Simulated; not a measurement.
**Stack of honeycomb ZnO under Hf2CO2 MXene, shifted by a third of the diagonal in a perpendicular field**

Wanted: the out-of-plane response of the stack of honeycomb ZnO under Hf2CO2 MXene, shifted by a third of the diagonal. A positive field points along +c.

Method: plane-wave DFT, PBE-D3(BJ), built-in PAW.

## Step 1: Set-up

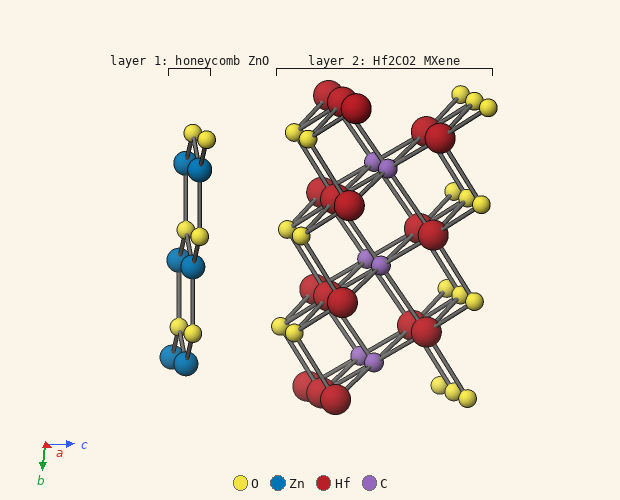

Start, viewed from the side, with the c axis across the page; oxygen yellow, zinc blue, hafnium red, carbon purple. 2×3×1 cells are drawn. Bonds to atoms that aren't drawn are left out. Some periodic images of atoms are drawn too.

The cell holds 7 atoms: 3 O, 1 Zn, 2 Hf and 1 C. Cell: a = 3.289 Å, b = 3.290 Å, c = 46.753 Å, α = 90.0°, β = 90.0°, γ = 120.0°. Regions: layer 1: honeycomb ZnO, 2 atoms (1 O and 1 Zn); layer 2: Hf2CO2 MXene, 5 atoms (2 O, 2 Hf and 1 C). Vacuum lies along c.

## Step 2: Relaxing the slab

The starting cell is a guess, so the in-plane lattice and the atoms are relaxed first, with the slab cut off from its images along the normal.

File input.yaml:

```yaml
crystal:
  lattice:
    - [3.2895, 0.0, 0.0]
    - [-1.64475, 2.8487905657, 0.0]
    - [0.0, 0.0, 46.7529467971]
  atoms:
    - { symbol: O, position: [0.6666666667, 0.3333333333, 0.4160165579] }
    - { symbol: Zn, position: [0.3333333333, 0.6666666667, 0.4160165579] }
    - { symbol: O, position: [0.6666666667, 0.3333333333, 0.4780447337] }
    - { symbol: Hf, position: [0.0, 0.0, 0.5032564413] }
    - { symbol: C, position: [0.3333333333, 0.6666666667, 0.5310140879] }
    - { symbol: Hf, position: [0.6666666667, 0.3333333333, 0.5587717345] }
    - { symbol: O, position: [0.0, 0.0, 0.5839834421] }
  periodic: [true, true, false]
kpoints:
  mp_grid: { grid: [12, 12, 1] }
hamiltonian:
  xc: pbe
  dispersion: d3bj
scf:
  occupations: { method: fermi_dirac, width: 0.05 }
  convergence: { dr2_threshold: 1.0e-09 }
relax:
  f_tol: 0.004
  max_steps: 90
  cell: {}
output:
  write_potential: true
  write_density: true
  volumetric_format: npy
```

Launch:

```
> dft run input.yaml --threads 2 --pin off --max-ram 3072MiB --backend cpu --events-out ev --progress --plain --runs-dir out
```

Numbers of over 12 decimals in the logs are rounded to 6 here.

Output:

```text
Warning: relax.cell: scf.convergence.dr2_threshold = 1e-9 eV is looser than the 2.19623201625e-10 eV advised for a relaxation that steers and ends on the stress (1e-10 eV for each atom of the cell: 7, times the square of relax.cell.stress_2d_tol = 0.05 N/m over 17.9 Å (the atoms' height at the walk's start and 5 Å past either face), 2.801e-2 GPa, over a crystal's default 0.05). What an SCF threshold leaves in a stress goes as its square root, and in the free energy as the threshold itself, and one threshold admits the most on a small cell: [figures from the program's tests cut] Set scf.convergence.dr2_threshold to 2.19623201625e-10 eV or tighter. [rest of the remark cut]
Engine: dft, x86_64-unknown-linux-gnu
Pseudopotentials: kind: paw
Pseudopotential: O, paw, valence charge 6, recommended cutoff 420 eV (normal), O.paw
Pseudopotential: Zn, paw, valence charge 12, recommended cutoff 420 eV (normal), Zn.paw
Pseudopotential: Hf, paw, valence charge 26, recommended cutoff 420 eV (normal), Hf.paw
Pseudopotential: C, paw, valence charge 4, recommended cutoff 420 eV (normal), C.paw
Functional definition: PBE
  parameter kappa = 0.804
  parameter beta = 0.066725
  exchange = pbe_x(kappa = kappa, mu = beta*pi^2/3)
  correlation = pbe_c(beta = beta)
Crystal: 7 atoms, lattice volume = 438.126 Å³
Basis set: ecut = 420 eV, 8725 PW (Γ), exchange–correlation on 48×48×640 points (8 copies of the dense FFT grid, shifted against one another)
Bands: 52, of which v1, the nominal top of the filled ones, is band 43 counted from 1 (42 counted from 0)
Symmetry: 6 space group operations
Space group: P3m1 (ITA 156), of the structure as read, at distance tolerance 7.6e-5 Å
k-points: 19 of 144 (time reversal used)
Non-local potential: O, projectors of the file, l = 0: 2, l = 1: 2, l = 2: 1
Non-local potential: Zn, projectors of the file, l = 0: 2, l = 1: 2, l = 2: 3, l = 3: 1
Non-local potential: Hf, projectors of the file, l = 0: 3, l = 1: 2, l = 2: 2, l = 3: 3
Non-local potential: C, projectors of the file, l = 0: 2, l = 1: 2, l = 2: 1
PAW form: soft (Blöchl's): semilocal exchange-correlation on the pseudo side does not see the compensation charge
PAW one-centre angular grid: O, 110 points (default); XC on 64 Gauss nodes
PAW one-centre angular grid: Zn, 590 points (default); XC on 64 Gauss nodes
PAW one-centre angular grid: Hf, 590 points (default); XC on 64 Gauss nodes
PAW one-centre angular grid: C, 110 points (default); XC on 64 Gauss nodes
Initial density: superposition of atomic densities (neutral atoms: chi_scale 0, normalization atom), corrected by the library's trained network
Initial wavefunctions: pseudopotential atomic-orbital guess
Functional: x = pbe(κ = 0.804, μ = 0.219515), c = pbe(β = 0.066725)
SCF iter   1: F=—  HF=-36721.682364 eV  |F-HF|=—  |Δ(HF+E_count)|=         —  Δρ=3.36e-3  dr2=5.70e-1  ethr=1.77e-3  ⟨swp⟩=12.5  Hψ=6014  notcnv=0  defer=17
preconditioner: auto → Resta (q_TF=auto, 2.080 Å⁻¹)  ε∞=2.0  [insulator: Δε(μ)=0.836 eV  Ē_g=15.873 eV  σ=0.050 eV  W_gap=1.00  n_scr=30 (ndim 8)  ℏωp=16.1 eV  f_vac=0.768  D(μ)=0.00/eV (n_scr^D=0)  ε∞_Penn≈2.0  vacuum switching on, ρ_ref=1.8e-2 e/Å³]
SCF iter   2: F=—  HF=-36722.121855 eV  |F-HF|=—  |Δ(HF+E_count)|=   4.39e-1  Δρ=2.03e-2  dr2=2.39e1  ethr=6.63e-4  ⟨swp⟩=5.5  Hψ=2072  notcnv=0  defer=44  recentre
preconditioner: auto → LDOS  [metal: Δε(μ)=0.034 eV  Ē_g=15.763 eV  σ=0.050 eV  W_gap=0.17  n_scr=30 (ndim 8)  ℏωp=16.1 eV  f_vac=0.768  D(μ)=4.18/eV (n_scr^D=18)  β→1.0]
SCF iter   3: F=—  HF=-36721.665871 eV  |F-HF|=—  |Δ(HF+E_count)|=   4.56e-1  Δρ=2.44e-3  dr2=3.96e-1  ethr=6.63e-4  ⟨swp⟩=4.7  Hψ=1805  notcnv=0  defer=45
SCF iter   4: F=—  HF=-36721.641275 eV  |F-HF|=—  |Δ(HF+E_count)|=   2.46e-2  Δρ=2.46e-3  dr2=2.60e-1  ethr=4.60e-4  ⟨swp⟩=2.4  Hψ=1448  notcnv=0  defer=56
SCF iter   5: F=—  HF=-36721.617388 eV  |F-HF|=—  |Δ(HF+E_count)|=   2.39e-2  Δρ=8.04e-4  dr2=2.66e-2  ethr=3.02e-4  ⟨swp⟩=3.7  Hψ=1370  notcnv=0  defer=58
SCF iter   6: F=—  HF=-36721.616306 eV  |F-HF|=—  |Δ(HF+E_count)|=   1.08e-3  Δρ=4.08e-4  dr2=2.15e-3  ethr=3.09e-5  ⟨swp⟩=2.5  Hψ=1555  notcnv=0  defer=55
SCF iter   7: F=—  HF=-36721.616592 eV  |F-HF|=—  |Δ(HF+E_count)|=   2.85e-4  Δρ=5.12e-4  dr2=8.88e-3  ethr=2.50e-6  ⟨swp⟩=3.2  Hψ=1821  notcnv=0  defer=55
SCF iter   8: F=—  HF=-36721.616234 eV  |F-HF|=—  |Δ(HF+E_count)|=   3.57e-4  Δρ=1.41e-4  dr2=6.24e-5  ethr=2.50e-6  ⟨swp⟩=2.4  Hψ=1340  notcnv=0  defer=55
SCF iter   9: F=—  HF=-36721.616268 eV  |F-HF|=—  |Δ(HF+E_count)|=   3.36e-5  Δρ=1.05e-4  dr2=1.69e-4  ethr=7.25e-8  ⟨swp⟩=3.4  Hψ=2130  notcnv=0  defer=55
SCF iter  10: F=—  HF=-36721.616268 eV  |F-HF|=—  |Δ(HF+E_count)|=   1.14e-7  Δρ=2.68e-5  dr2=1.78e-6  ethr=7.25e-8  ⟨swp⟩=2.7  Hψ=1490  notcnv=0  defer=55
SCF iter  11: F=—  HF=-36721.616159 eV  |F-HF|=—  |Δ(HF+E_count)|=   1.09e-4  Δρ=3.10e-5  dr2=3.98e-5  ethr=2.07e-9  ⟨swp⟩=3.3  Hψ=2269  notcnv=0  defer=55
SCF iter  12: F=—  HF=-36721.616159 eV  |F-HF|=—  |Δ(HF+E_count)|=   7.41e-7  Δρ=1.19e-5  dr2=5.16e-6  ethr=2.07e-9  ⟨swp⟩=2.9  Hψ=1512  notcnv=0  defer=55
SCF iter  13: F=—  HF=-36721.616159 eV  |F-HF|=—  |Δ(HF+E_count)|=   2.77e-8  Δρ=2.46e-6  dr2=1.99e-7  ethr=2.07e-9  ⟨swp⟩=1.6  Hψ=1083  notcnv=0  defer=55
SCF iter  14: F=—  HF=-36721.616159 eV  |F-HF|=—  |Δ(HF+E_count)|=   1.24e-7  Δρ=1.03e-6  dr2=5.55e-9  ethr=2.32e-10  ⟨swp⟩=2.7  Hψ=1431  notcnv=0  defer=55
SCF iter  15: F=-36721.616159 eV  HF=-36721.616159 eV  |F-HF|=9.90e-10  |Δ(HF+E_count)|=   4.28e-8  Δρ=3.47e-7  dr2=3.70e-10  ethr=1.16e-12  ⟨swp⟩=11.5  Hψ=10796  notcnv=0
SCF 1 converged in 15 iterations: F = -36721.616159 eV  dr2 = 3.70e-10
  greatest PAW one-centre occupation: 0.999 electrons in one spin orbital (limit 2), on the Hf atom at site 5 (counted from 0), in its partial waves of l = 0
relax step   1: F+E_penalty+E_count = -36721.61615872 eV  Δ(F+E_penalty+E_count) = +0.000e0 eV  max|allowed force component| = 4.442e0 eV/Å  Δτ_max = 0.0000 Å  P = -9.869 N/m  Ω = 438.126 Å³  fix = [c, alpha, beta]  reactions: c -0.000 N/m  (15 SCF iters, accepted)
Crystal: 7 atoms, lattice volume = 433.112 Å³
Basis set: ecut = 420 eV, 8617 PW (Γ), exchange–correlation on 48×48×640 points (8 copies of the dense FFT grid, shifted against one another)
Initial density: handed on by an earlier stage of this run
Initial wavefunctions: those handed on with the density
iter 1 solved again at ethr=1.29e-3 eV; its pass at ethr=3.10e-3 eV (dr2=1.11e0 eV) is discarded
[...]
relax step   5: F+E_penalty+E_count = -36722.54636931 eV  Δ(F+E_penalty+E_count) = -5.733e-3 eV  max|allowed force component| = 3.249e-2 eV/Å  Δτ_max = 0.0515 Å  P = -0.444 N/m  Ω = 431.407 Å³  energy of the carried Pulay correction = +4.758e-3 eV  fix = [c, alpha, beta]  reactions: c -0.000 N/m  (11 SCF iters, accepted)
[...]
relax step   6: F+E_penalty+E_count = -36722.54707148 eV  Δ(F+E_penalty+E_count) = -7.022e-4 eV  max|allowed force component| = 2.702e-2 eV/Å  Δτ_max = 0.0208 Å  P = -0.025 N/m  Ω = 430.844 Å³  energy of the carried Pulay correction = +5.159e-3 eV  fix = [c, alpha, beta]  reactions: c -0.000 N/m  (10 SCF iters, accepted)
[...]
relax step   7: F+E_penalty+E_count = -36722.54713014 eV  Δ(F+E_penalty+E_count) = -5.865e-5 eV  max|allowed force component| = 1.268e-3 eV/Å  Δτ_max = 0.0064 Å  P = +0.000 N/m  Ω = 430.831 Å³  energy of the carried Pulay correction = +5.169e-3 eV  fix = [c, alpha, beta]  reactions: c +0.000 N/m  (8 SCF iters, accepted)
[...]
relax step   8: F+E_penalty+E_count = -36722.54236105 eV  Δ(F+E_penalty+E_count) = +4.769e-3 eV  max|allowed force component| = 1.478e-3 eV/Å  Δτ_max = 0.0000 Å  P = -0.099 N/m  Ω = 430.831 Å³  fix = [c, alpha, beta]  reactions: c -0.000 N/m  stress off target by 9.95e-2 N/m on what of the cell is left free  SCF on the basis re-selected at this cell (its energy is not comparable with the rows above)  (7 SCF iters)
[...]
relax step   9: F+E_penalty+E_count = -36722.54249413 eV  Δ(F+E_penalty+E_count) = -1.331e-4 eV  max|allowed force component| = 1.823e-3 eV/Å  Δτ_max = 0.0030 Å  P = +0.002 N/m  Ω = 430.662 Å³  energy of the carried Pulay correction = +1.201e-4 eV  fix = [c, alpha, beta]  reactions: c +0.000 N/m  (8 SCF iters, accepted)
iter 1 solved again at ethr=1.56e-7 eV; its pass at ethr=3.10e-3 eV (dr2=1.34e-4 eV) is discarded
SCF iter   1: F=—  HF=-36722.542421 eV  |F-HF|=—  |Δ(HF+E_count)|=         —  Δρ=2.54e-6  dr2=1.34e-8  ethr=1.56e-7  ⟨swp⟩=6.7  Hψ=11359  notcnv=0
eigensolver tolerance schedule: the retry pair's looser diagonalisation over-reported the residual by 10018.86 of it (diagonalisation noise at 1.02 of the residual, at the tolerance the schedule requests for it); recorded, not acted on — ethr = c·dr2/N_el stays at c = 1.0e-1
preconditioner: auto → Resta (q_TF=auto, 2.086 Å⁻¹)  ε∞=2.0  [insulator: Δε(μ)=0.699 eV  Ē_g=16.069 eV  σ=0.050 eV  W_gap=1.00  n_scr=30 (ndim 8)  ℏωp=16.2 eV  f_vac=0.766  D(μ)=0.00/eV (n_scr^D=0)  ε∞_Penn≈2.0  vacuum switching on, ρ_ref=1.9e-2 e/Å³]
SCF iter   2: F=—  HF=-36722.542384 eV  |F-HF|=—  |Δ(HF+E_count)|=   3.69e-5  Δρ=1.84e-6  dr2=1.79e-8  ethr=1.56e-11  ⟨swp⟩=6.7  Hψ=4672  notcnv=0
SCF iter   3: F=—  HF=-36722.542384 eV  |F-HF|=—  |Δ(HF+E_count)|=   2.07e-9  Δρ=8.79e-7  dr2=2.38e-9  ethr=1.56e-11  ⟨swp⟩=2.9  Hψ=1740  notcnv=0
SCF iter   4: F=—  HF=-36722.542384 eV  |F-HF|=—  |Δ(HF+E_count)|=  3.35e-10  Δρ=5.81e-7  dr2=2.53e-9  ethr=2.76e-12  ⟨swp⟩=3.3  Hψ=1776  notcnv=0
SCF iter   5: F=-36722.542384 eV  HF=-36722.542384 eV  |F-HF|=5.82e-11  |Δ(HF+E_count)|=  5.09e-10  Δρ=2.91e-7  dr2=2.44e-10  ethr=1.16e-12  ⟨swp⟩=17.4  Hψ=9918  notcnv=0
SCF 10 converged in 5 iterations: F = -36722.542384 eV  dr2 = 2.44e-10
relax step  10: F+E_penalty+E_count = -36722.54238366 eV  Δ(F+E_penalty+E_count) = +1.105e-4 eV  max|allowed force component| = 1.810e-3 eV/Å  Δτ_max = 0.0000 Å  P = +0.001 N/m  Ω = 430.662 Å³  fix = [c, alpha, beta]  reactions: c +0.000 N/m  stress off target by 5.64e-4 N/m on what of the cell is left free  SCF on the basis re-selected at this cell (its energy is not comparable with the rows above)  (5 SCF iters)
basis re-selected at this cell: Δ(F+E_penalty+E_count) = +1.105e-4 eV, ΔP = -0.001 N/m vs the last step (what re-selecting the basis moved, of the pressure what is left beyond the Pulay correction that the steps carried, after the strain that the cell walked since its last selection, with what the two solves' SCF thresholds leave and, on support functions, any second-order correction that the steps lacked; it is no m [...]
WARN: The output density's exchange-correlation potential varies sharply where the density is thin. Do not read a vacuum level from v_tot or v_xc, or from such a field of the output density. On a cell that repeats whose density bears no net charge and no dipole along the vacuum's axis use v_es (v_loc + v_h of the components); under efield.dipole_correction with no amplitude use v_es + v_field, which holds any externa [...]
SCF converged after 5 iterations
Free energy (F): -36722.542384 eV
Harris-Foulkes:  -36722.542384 eV  (|F-HF|=5.82e-11)
Internal energy: -36722.542346 eV  (E = F + TS)
E sigma→0 (E₀):  -36722.542365 eV
Entropy (-TS):   -0.000038 eV (-0.005 meV/atom)
Fermi energy:    -4.811640 eV
--- Per-component energies (eV) ---
  E_band       = -1657.313183
  E_kinetic    = 1587.085905
  E_local      = -641889.279500  (includes V_loc(G=0)·N_el)
  E_nonlocal   = -1698.134104
  E_hartree    = 319467.548187
  E_xc         = -1005.759411
  E_vxc        = -925.141926  (∫ρ·V_xc dr)
  E_paw        = -16258.410534  (= ΣΔE_a)
  E_vpaw       = 2333.050480  (= ΣTr[D̂ρ^β])
  E_aug_tail   = 0.007003  (compensation charges beyond the density's cutoff)
  E_ewald      = 303075.666363
  E_disp       = -1.266255  (pairwise vdW)
  E_smearing   = -0.000038  (= −TS)
  E_closure    = -0.000000  (closes the sum)
  Σ components = -36722.542384   (vs F -36722.542384, Δ=0.00e0)
--- Forces (eV/Å), atoms counted from 1 ---
  atom   1  O      0.00000000    -0.00000000     0.00006279
  atom   2  Zn     0.00000000     0.00000000    -0.00016233
  atom   3  O      0.00000000    -0.00000000    -0.00038272
  atom   4  Hf     0.00000000    -0.00000000     0.00167035
  atom   5  C      0.00000000    -0.00000000    -0.00180830
  atom   6  Hf     0.00000000     0.00000000     0.00072587
  atom   7  O      0.00000000     0.00000000    -0.00009466
  max |Σ_I F_I| component: 1.10e-5 eV/Å
--- 2D stress c σ (N/m, compression-positive) ---
        0.000564      -0.000000       0.000000
       -0.000000       0.000564      -0.000000
        0.000000      -0.000000       0.000000
  P = ½ c Tr σ = 0.0006 N/m
--- Band table (eV; the first three rows and the last of 19) ---
  k-point 0: bands = [... 39 lower, -5.4244, -5.4244, -5.1455, -5.1455, -3.4388, -3.1624, -3.1624, -2.7979, ... 5 higher]
  k-point 1: bands = [... 39 lower, -6.0176, -5.6800, -5.5417, -5.2676, -3.2380, -3.0573, -2.8435, -2.6399, ... 5 higher]
  k-point 2: bands = [... 39 lower, -6.4379, -6.3139, -6.1327, -5.6005, -3.6142, -2.3934, -2.2662, -2.1640, ... 5 higher]
  k-point 18: bands = [... 39 lower, -7.9091, -7.8681, -7.8656, -5.9056, -2.8252, -1.8510, -1.8181, -0.9040, ... 5 higher]
  the weakly bound empty levels are not read free of the cell's end (no_gap_told)
--- Relaxed structure (8 steps of the walk, 8 accepted, 2 SCFs on fresh bases) ---
  F+E_penalty+E_count = -36722.54238366 eV   max|allowed force component| = 1.810e-3 eV/Å   (the final SCF, on the basis selected at the relaxed cell)
  cell:  # Å, volume = 430.6623 Å³
    - [3.261359, 0, 0]
    - [-1.630679, 2.824420, 0]
    - [0, 0, 46.7529467971]
  atoms:
    - { symbol: O, position: [0.666667, 0.333333, 0.412325] }
    - { symbol: Zn, position: [0.333333, 0.666667, 0.412668] }
    - { symbol: O, position: [0.666667, 0.333333, 0.482978] }
    - { symbol: Hf, position: [-1.9193644689281865e-17, -3.700743415363337e-17, 0.502994] }
    - { symbol: C, position: [0.333333, 0.666667, 0.532409] }
    - { symbol: Hf, position: [0.666667, 0.333333, 0.561830] }
    - { symbol: O, position: [-2.3984469983986647e-17, -3.700743415363333e-17, 0.581899] }
```

Elapsed: 8.6 min, on 2 threads of Intel Xeon at 2.50GHz (Skylake/Cascade Lake), shared host; peak memory 0.91 GiB.

Relaxation path:

```csv
step,energy less that of the first step (eV),largest force component (eV/Å),volume (Å³)
1,0.0000,4.4422,438.13
2,-0.6449,3.1315,433.11
3,-0.9035,0.2918,437.16
4,-0.9245,0.1154,433.82
5,-0.9302,0.0325,431.41
6,-0.9309,0.0270,430.84
7,-0.9310,0.0013,430.83
8*,-0.9262,0.0015,430.83
9,-0.9263,0.0018,430.66
10*,-0.9262,0.0018,430.66
```

Relaxation steps marked * repeat the geometry before them on a plane-wave basis chosen anew for their cell, so energy and pressure can jump there.

The run keeps the 6 symmetry operations that it works with, so distortions that break them were not tested.

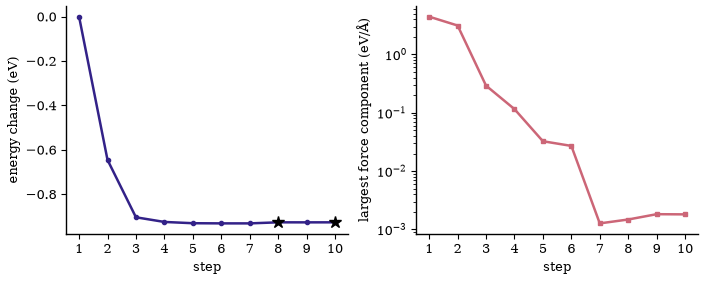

Energy and largest force along the relaxation. Stars mark steps on a basis chosen anew.

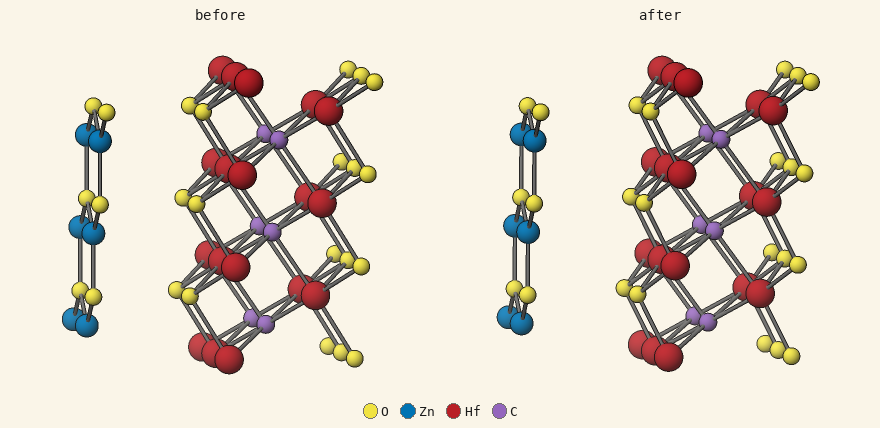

The structure before and after the relaxation, drawn at the same scale. Bonds to atoms that aren't drawn are left out.

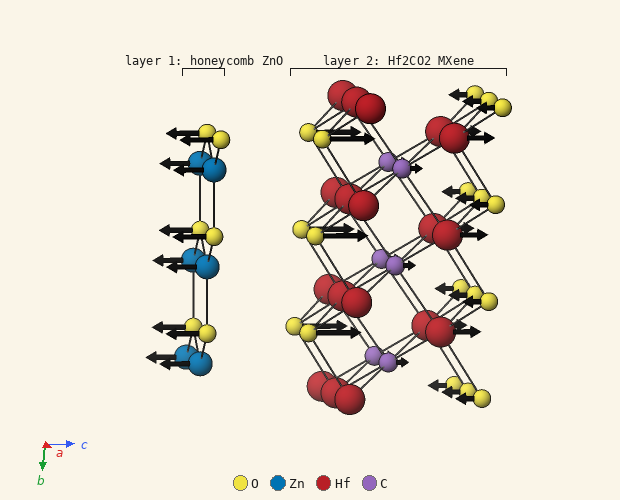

Displacements in the relaxation, exaggerated, measured against the changing cell; the longest in the cell stands for 0.23 Å. Bonds to atoms that aren't drawn are left out. 2×3×1 cells are drawn. Some periodic images of atoms are drawn too.

```csv
cell as run,before,after,change
a (Å),3.289,3.261,-0.9 %
b (Å),3.290,3.261,-0.9 %
```

The atoms that moved most (Å, along periodic axes as changes of fractional coordinates times the final cell, across vacuum about the mean position):

```csv
atom,dx,dy,dz,length
O3,0.000,0.000,0.231,0.231
O1,0.000,0.000,-0.173,0.173
Zn2,0.000,0.000,-0.157,0.157
Hf6,0.000,0.000,0.143,0.143
O7,0.000,0.000,-0.097,0.097
C5,0.000,0.000,0.065,0.065
Hf4,0.000,0.000,-0.012,0.012
```

The lattice constant a goes from 3.289 to 3.261 Å.

(Part 1 of 2 ends here.)

[Logs are printed without paths, hosts, clocks, repeated set-up lines and the standing remarks that a program may print on its own settings, such as how far it seeks lower states.]

[Hosts, paths, dates, database ids (printed as entryN), source tags and the programs' standing remarks are cut or masked in the printed files.]

[Maps of the electrostatic potential energy from the program leave out the sawtooth potential of an applied field or a dipole correction, so their vacuum need not be flat; planar profiles and work functions include it.]
